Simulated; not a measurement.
**BFH3NO···NH3: density, localisation and related maps**

The calculation's input:

```
crystal:
  periodic: [false, false, false]
  atoms:
    - { symbol: B, position_ang: [0.0, 0.0, 0.0] }
    - { symbol: "N", position_ang: [0.0, 0.0, 1.9] }
    - { symbol: H, position_ang: [-0.877, -0.2713, 2.43] }
    - { symbol: H, position_ang: [0.877, 0.2713, 2.43] }
    - { symbol: F, position_ang: [1.1431, 0.0, -0.66] }
    - { symbol: "N", position_ang: [-1.3423, 0.0, -0.775] }
    - { symbol: H, position_ang: [-2.0112, -0.8164, -0.6764] }
    - { symbol: H, position_ang: [-1.5914, 0.8164, -1.4036] }
    - { symbol: O, position_ang: [-0.4975, 1.5446, 0.5392] }
    - { symbol: H, position_ang: [-1.4276, 1.738, 0.1962] }
    - { symbol: H, position_ang: [-0.3332, 1.0344, 1.5734] }
basis:
  gaussian: { orbitals: def2-SVP }
hamiltonian:
  xc: pbe0
  dispersion: d4
relax:
  f_tol: 0.15
  max_steps: 25
  restrain:
    - { distance: [0, 8], at: 1.41, k: 30.0 }
    - { distance: [10, 1], at: 1.06, k: 30.0 }
    - { distance: [0, 1], at: 2.75, k: 30.0 }
    - { distance: [10, 8], at: 2.21, k: 30.0 }
output:
  orbitals: {}
```

Run with:

```sh
dft run input.yaml --threads 2 --pin off --max-ram 3072MiB --backend cpu --events-out ev --progress --plain --runs-dir out
```

The fields are those of the run's last geometry, not of the input's.

Not at a stationary point (largest force 0.7 eV/Å).

Theory: RKS PBE0-D4/def2-SVP.

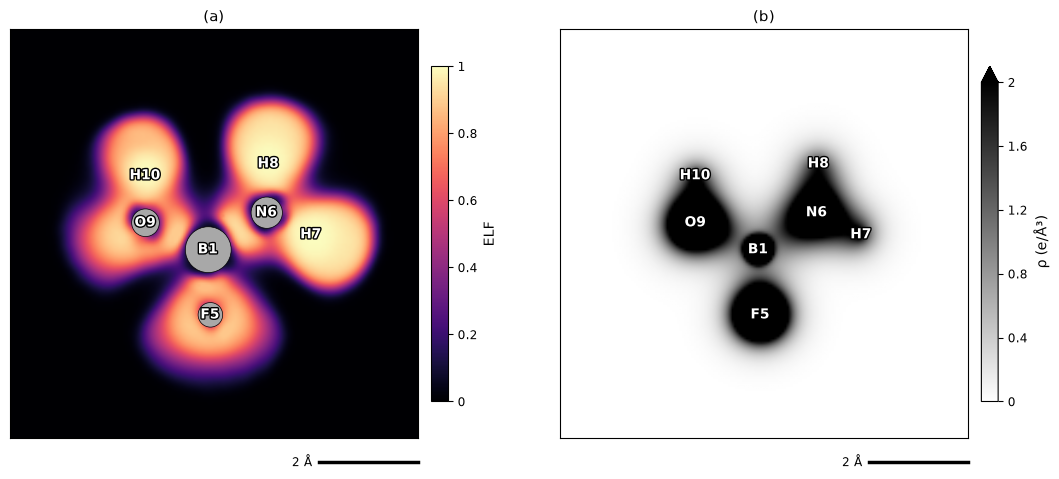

Figure 1. (a) electron localisation function; (b) electron density on the plane of atoms N6, B1 and O9. Grey discs cover the atomic cores in the ELF map.

Question: Interpret the plot.

Answer:
- The plane passes through B, F, N, H and O nuclei.
- B–F (1.34 Å): the density is about 2.1 e/Å³ at the midpoint; the ELF peaks at about 0.85 between the atoms: a shared but strongly polarised pair.
- B–O (1.39 Å): ρ at the midpoint is about 2 e/Å³; the ELF peaks at about 0.90 between the atoms; a shared but strongly polarised pair.
- B–N (1.41 Å): ρ at the midpoint is about 1.9 e/Å³; the ELF peaks at about 0.95 between the atoms; a polar covalent bond.
- O–H (0.96 Å): ρ at the midpoint is about 3.7 e/Å³; the ELF climbs to about 1 towards the hydrogen, as it does in any bond to H: an ordinary covalent bond to hydrogen.
- N–H (1.01 Å): ρ is about 2.8 e/Å³ halfway; the ELF climbs to about 1 towards the hydrogen: a covalent bond by its length.
- The ELF also peaks beside F5 and O9, away from the bonds: lone-pair regions.

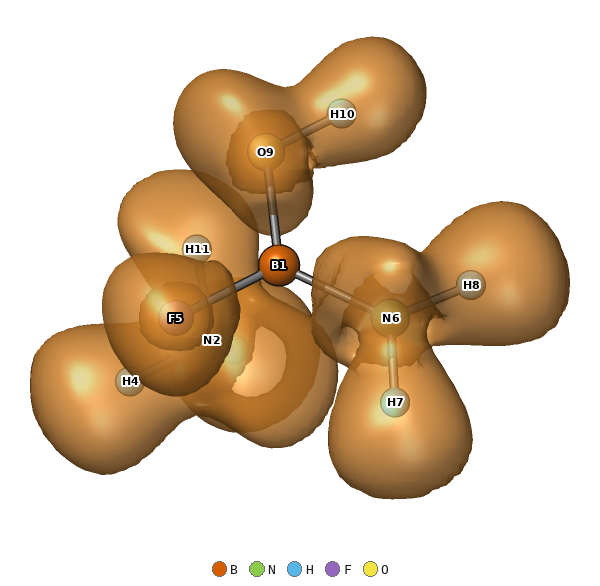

Figure 2. Isosurface of the electron localisation function at 0.75 (orange), seen at an oblique angle. Core shells and regions of very low density are left out.

Question: What do the ELF domains correspond to?

Answer: At this value the surface marks out one region on F in which the atom's valence shell and bonds are merged, two joined regions spread over several atoms (H, N), in which their bonds and any lone pairs are merged and one joined region spread over several atoms (H, O), in which their bonds and any lone pairs are merged. Profiles from the grid: B1···N2 (2.75 Å): the ELF dips to about 0.05 between them.

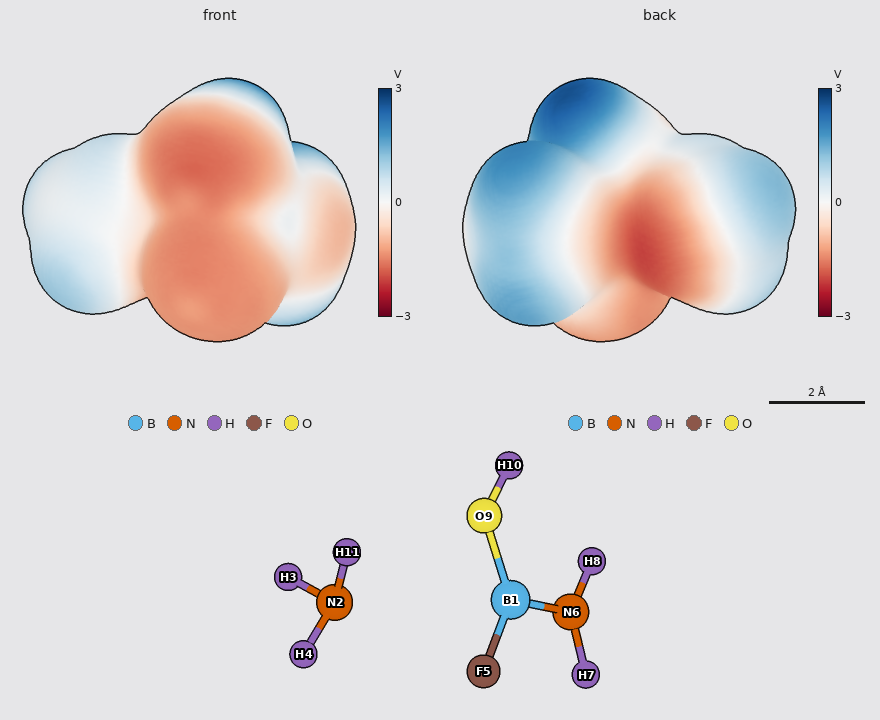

Figure 3. The electrostatic potential painted on the density surface at 0.002 e/bohr³, seen from the front and from behind; red is negative and blue positive. The bare structure is drawn below in the same view.

Question: Describe the electrostatic potential map.

Answer: The most negative region (about −2.0 V) lies over N2, the most positive (about +2.5 V) over H10. N2 is a likely acceptor of a hydrogen bond.

The PBE0-D4/def2-SVP relaxation behind this (11 atoms in its input) took 39 s of wall time on 2 threads of Intel Xeon Platinum 8488C (Sapphire Rapids), with a peak memory of 0.23 GiB. The host was shared with other jobs. The program was a development build.
